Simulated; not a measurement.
Geometry relaxation, with input and output: RaSe (part 2 of 2)

The same run, continued: RaSe (slab, 6 atoms in the cell); DFT PBE, scalar-relativistic, plane waves, PAW, no spin polarisation; cutoff 600 eV, 6×6×1 k-mesh, Gaussian smearing of 0.05 eV. It belongs to a series of runs on one base structure; here: (1 0 0) slab, atoms relaxed.

Geometry of the input (Å; fractional positions):
```
4.8492  0.0000  0.0000
0.0000  4.8492  0.0000
0.0000  0.0000  21.8578
Ra 0.0000  0.0000  0.3431
Se 0.5000  0.5000  0.3431
Ra 0.5000  0.5000  0.5000
Se 0.0000  0.0000  0.5000
Ra 0.0000  0.0000  0.6569
Se 0.5000  0.5000  0.6569
```

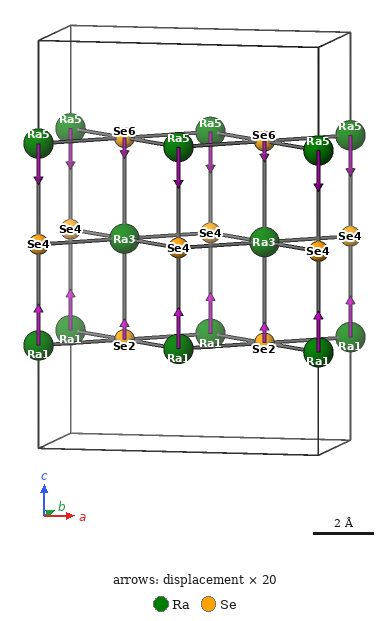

*The starting structure with the displacements as pink arrows, magnified 20 times (ball-and-stick view of the 2 × 1 repeat of the cell, with the vacuum cut short, seen slightly off an axis).*

The largest moves, 0.071 Å, are those of Ra1 and Ra5. By element the largest moves are Ra 0.071 Å, Se 0.037 Å. The lattice vectors keep their values. Distances before and after: Ra1–Se4 3.429 → 3.358 Å, Ra3–Se6 3.429 → 3.392 Å. The energy falls by 13.4 meV per cell of the calculation in 2 geometry steps. The largest force component goes from 0.17 to 0.0061 eV/Å. (Atoms are counted from 1 in the order of the input.)

```
SCF converged after 6 iterations
Free energy (F): -62492.620954 eV
Harris-Foulkes:  -62492.620954 eV  (|F-HF|=3.03e-8)
Internal energy: -62492.620954 eV  (E = F + TS)
E sigma→0 (E₀):  -62492.620954 eV
Fermi energy:    2.364081 eV
Dipole field:    D = 0.000071 V/Å  (p = 0.000202 e·Å, saw-weighted, corrected)
Work function:   Φ+ = 3.0508 eV   Φ− = 3.0524 eV
Levels:          The Fermi level and band energies are counted from a zero that moves with the ramp; work functions are not
--- Per-component energies (eV) ---
  E_band       = -3540.862345
  E_kinetic    = 1330.745654
  E_local      = -67836.971303  (includes V_loc(G=0)·N_el)
  E_nonlocal   = -333.010764
  E_hartree    = 32393.816197
  E_xc         = -2109.632363
  E_vxc        = -881.153608  (∫ρ·V_xc dr)
  E_paw        = -40018.483419  (= ΣΔE_a)
  E_vpaw       = -608.096314  (= ΣTr[D̂ρ^β])
  E_aug_tail   = 0.000582  (compensation charges beyond the density's cutoff)
  E_efield     = 0.000000  (sawtooth field / dipole correction)
  E_vefield    = 0.000000  (∫n·V_field dr)
  E_ewald      = 14080.914462
  E_smearing   = -0.000000  (= −TS)
  E_closure    = -0.000000  (closes the sum)
  Σ components = -62492.620954   (vs F -62492.620954, Δ=0.00e0)
--- Forces (eV/Å), atoms counted from 1 ---
  atom   1  Ra    -0.00000000     0.00000000     0.00177136
  atom   2  Se     0.00000000     0.00000000     0.00546136
  atom   3  Ra     0.00000000     0.00000000     0.00060620
  atom   4  Se    -0.00000000     0.00000000    -0.00068087
  atom   5  Ra    -0.00000000     0.00000000    -0.00113211
  atom   6  Se    -0.00000000     0.00000000    -0.00612518
  max |Σ_I F_I| component: 9.92e-5 eV/Å
--- Band table (eV; the first three rows and the last of 10) ---
  k-point 0: bands = ["-61.5806", "-61.5796", "-61.5763", "-61.5763", "-61.5752", "-61.5752", "-61.5476", "-61.5465", "-61.5396", "-61.5386", "-61.1278", "-61.1212", "-61.1179", "-61.1179", "-61.1070", "-44.3155", "-44.3098", "-44.3098", "-44.3054", "-44.3026", "-43.9849", "-43.9838", "-43.9820", "-43.9809", "-43.9784", "-43.9778", "-43.9778", "-43.9774", "-43.9767", "-43.9767", "-27.5317", "-27.5306", "-27.1188", "-10.0691", "-9.6550", "-9.4155", "-9.2232", "-9.2024", "-9.2024", "-9.1882", "-9.1882", "-8.9098", "-8.8816", "-8.8816", "-8.4702", "0.1629", "0.4849", "0.8977", "0.8977", "1.0601", "1.2139", "1.2139", "1.2603", "1.2603", "3.4671", "3.4822", "3.9902", "4.2013", "4.6952", "4.7637", "5.3107", "5.3806", "5.3806", "5.5744", "5.9742"]
  k-point 1: bands = ["-61.5806", "-61.5796", "-61.5763", "-61.5763", "-61.5752", "-61.5752", "-61.5476", "-61.5465", "-61.5396", "-61.5386", "-61.1278", "-61.1212", "-61.1179", "-61.1179", "-61.1070", "-44.3155", "-44.3098", "-44.3098", "-44.3055", "-44.3026", "-43.9849", "-43.9838", "-43.9820", "-43.9809", "-43.9784", "-43.9778", "-43.9778", "-43.9774", "-43.9767", "-43.9767", "-27.5305", "-27.5294", "-27.1175", "-10.1741", "-9.8602", "-9.6845", "-9.4533", "-9.1867", "-9.1756", "-9.1266", "-9.0298", "-8.8708", "-8.7020", "-8.5451", "-8.3501", "0.0721", "0.2183", "0.6817", "0.6978", "0.7364", "0.7989", "0.9856", "1.0282", "1.0403", "3.9147", "3.9705", "4.3537", "4.5647", "5.0373", "5.2685", "5.2975", "5.5148", "5.8398", "5.8794", "6.4109"]
  k-point 2: bands = ["-61.5806", "-61.5796", "-61.5763", "-61.5763", "-61.5752", "-61.5752", "-61.5476", "-61.5465", "-61.5396", "-61.5386", "-61.1278", "-61.1212", "-61.1179", "-61.1179", "-61.1070", "-44.3155", "-44.3098", "-44.3098", "-44.3055", "-44.3026", "-43.9849", "-43.9838", "-43.9820", "-43.9809", "-43.9784", "-43.9778", "-43.9778", "-43.9774", "-43.9767", "-43.9767", "-27.5280", "-27.5270", "-27.1150", "-10.3599", "-10.1396", "-10.0213", "-9.4339", "-9.2008", "-9.1546", "-9.1500", "-8.9414", "-8.8492", "-8.3119", "-8.2230", "-8.1035", "-0.3902", "-0.2820", "0.0207", "0.3097", "0.4251", "0.6000", "0.6047", "0.6403", "0.9790", "4.6035", "4.8771", "5.0848", "5.3005", "5.5993", "5.7758", "5.9110", "6.0795", "6.4244", "6.5240", "6.6244"]
  k-point 9: bands = ["-61.5806", "-61.5796", "-61.5763", "-61.5763", "-61.5752", "-61.5752", "-61.5475", "-61.5465", "-61.5396", "-61.5386", "-61.1278", "-61.1212", "-61.1179", "-61.1179", "-61.1070", "-44.3155", "-44.3098", "-44.3098", "-44.3055", "-44.3026", "-43.9849", "-43.9839", "-43.9819", "-43.9809", "-43.9784", "-43.9778", "-43.9778", "-43.9774", "-43.9767", "-43.9767", "-27.5222", "-27.5212", "-27.1089", "-10.0138", "-9.5537", "-9.4202", "-9.4202", "-9.3989", "-9.3893", "-9.3893", "-9.1645", "-9.0801", "-9.0801", "-8.8738", "-8.4466", "0.3038", "0.6775", "0.6775", "0.6816", "0.9700", "0.9700", "1.0722", "1.0722", "1.2455", "3.7665", "3.7665", "4.9815", "4.9815", "5.5337", "6.2346", "6.4559", "6.5720", "6.5720", "6.8244", "7.0833"]
--- Relaxed structure (3 steps of the walk, 3 accepted, 0 SCFs on fresh bases) ---
  F+E_penalty+E_count = -62492.62095420 eV   max|allowed force component| = 6.109e-3 eV/Å
  atoms:
    - { symbol: Ra, position: [5.4410659972938675e-37, 0.0, 0.34638982791307527] }
    - { symbol: Se, position: [0.5000000000000001, 0.5000000000000001, 0.3448102259067778] }
    - { symbol: Ra, position: [0.5000000000000001, 0.5000000000000001, 0.49999754764283366] }
    - { symbol: Se, position: [6.96824100897167e-37, 0.0, 0.5000026594742036] }
    - { symbol: Ra, position: [1.0089253433630673e-36, 0.0, 0.6536076083428171] }
    - { symbol: Se, position: [0.5000000000000001, 0.5000000000000001, 0.6551921307202927] }
```

### Trajectory as extended XYZ (Å, eV, eV/Å), 3 frames, from step=1 to step=3
```
6
Lattice="4.8492 0.0000 0.0000 0.0000 4.8492 0.0000 0.0000 0.0000 21.8578" Properties=species:S:1:pos:R:3:forces:R:3 step=1 energy=-62492.60759
Ra    0.0000    0.0000    7.5000    0.0000   0.0000   0.1749
Se    2.4246    2.4246    7.5000    0.0000   0.0000   0.0030
Ra    2.4246    2.4246   10.9289    0.0000   0.0000   0.0006
Se    0.0000    0.0000   10.9289    0.0000   0.0000  -0.0008
Ra    0.0000    0.0000   14.3578    0.0000   0.0000  -0.1742
Se    2.4246    2.4246   14.3578    0.0000   0.0000  -0.0038
6
Lattice="4.8492 0.0000 0.0000 0.0000 4.8492 0.0000 0.0000 0.0000 21.8578" Properties=species:S:1:pos:R:3:forces:R:3 step=2 energy=-62492.61897
Ra    0.0000    0.0000    7.5880    0.0000   0.0000  -0.0747
Se    2.4246    2.4246    7.5253    0.0000   0.0000   0.0639
Ra    2.4246    2.4246   10.9290    0.0000   0.0000  -0.0015
Se    0.0000    0.0000   10.9288    0.0000   0.0000   0.0019
Ra    0.0000    0.0000   14.2700    0.0000   0.0000   0.0728
Se    2.4246    2.4246   14.3324    0.0000   0.0000  -0.0620
6
Lattice="4.8492 0.0000 0.0000 0.0000 4.8492 0.0000 0.0000 0.0000 21.8578" Properties=species:S:1:pos:R:3:forces:R:3 step=3 energy=-62492.62095
Ra    0.0000    0.0000    7.5713    0.0000   0.0000   0.0018
Se    2.4246    2.4246    7.5368    0.0000   0.0000   0.0055
Ra    2.4246    2.4246   10.9289    0.0000   0.0000   0.0006
Se    0.0000    0.0000   10.9290    0.0000   0.0000  -0.0007
Ra    0.0000    0.0000   14.2865    0.0000   0.0000  -0.0011
Se    2.4246    2.4246   14.3211    0.0000   0.0000  -0.0061
```

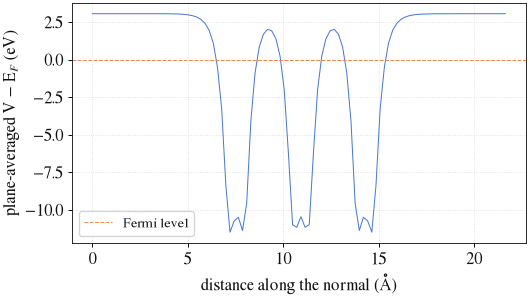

*Plane average of the electrostatic potential energy of an electron across the cell, from the Fermi level.*

The vacuum level lies 3.05 eV above the Fermi level.

### Summary

| quantity | value |
| --- | --- |
| outcome | converged |
| electrons treated | 108 |
| free energy | −62492.6210 eV |
| vacuum level above the Fermi level, top face | 3.05 eV |
| vacuum level above the Fermi level, bottom face | 3.05 eV |
| Fermi energy | 2.364 eV |
| gap on the k-point mesh | 2.21 eV |
| final volume | 513.99 Å³ |
| vacuum level above the Fermi level (upper face) | 3.05 eV |
| largest force (length of the vector) at the end | 0.006 eV/Å |
| wall time | 1.8 min (CPU time 3.5 min) |
| peak memory | 1.8 GiB |

Spin–orbit coupling is left out, which matters for Ra.

Hardware used: 2 threads of Arm Neoverse V1. The host was shared with other jobs. The program was a development build.
